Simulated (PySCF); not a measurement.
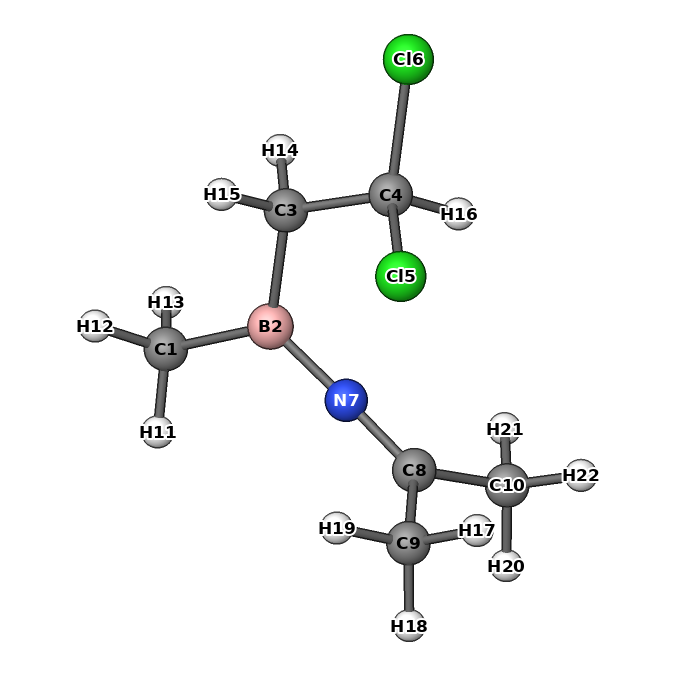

The questions are on Mulliken charges. The computed structure is the end point of a GFN2-xTB optimisation. No frequency run is at hand to confirm it as a minimum. Properties computed with PBE0/pcSseg-1, gas phase (PySCF 2.14.0).

Which atom carries the highest charge (most positive or least negative)?

Answer. B2 (0.43 e).

And the lowest?

Answer. C1 (−0.50 e).

List the Mulliken charges.

| atom | value (e) |
| --- | --- |
| C1 | −0.50 |
| B2 | 0.43 |
| C3 | −0.36 |
| C4 | −0.24 |
| Cl5 | −0.09 |
| Cl6 | −0.08 |
| N7 | −0.42 |
| C8 | 0.01 |
| C9 | −0.20 |
| C10 | −0.21 |
| H11 | 0.11 |
| H12 | 0.12 |
| H13 | 0.13 |
| H14 | 0.15 |
| H15 | 0.15 |
| H16 | 0.19 |
| H17 | 0.14 |
| H18 | 0.13 |
| H19 | 0.14 |
| H20 | 0.13 |
| H21 | 0.13 |
| H22 | 0.13 |

Mulliken values depend strongly on the basis set and can even reverse the polarity of a bond. The geometry is semi-empirical. Around B such bond lengths and angles can be off by a tenth of an ångström or more and by several degrees, and values that hang on the shape move with them.

The PBE0/pcSseg-1 NMR shielding run behind this (22 atoms in its input) needed 2.3 min (wall time) on one thread of Arm Neoverse N1, with a peak memory of 1.1 GiB. The host was shared with other jobs.
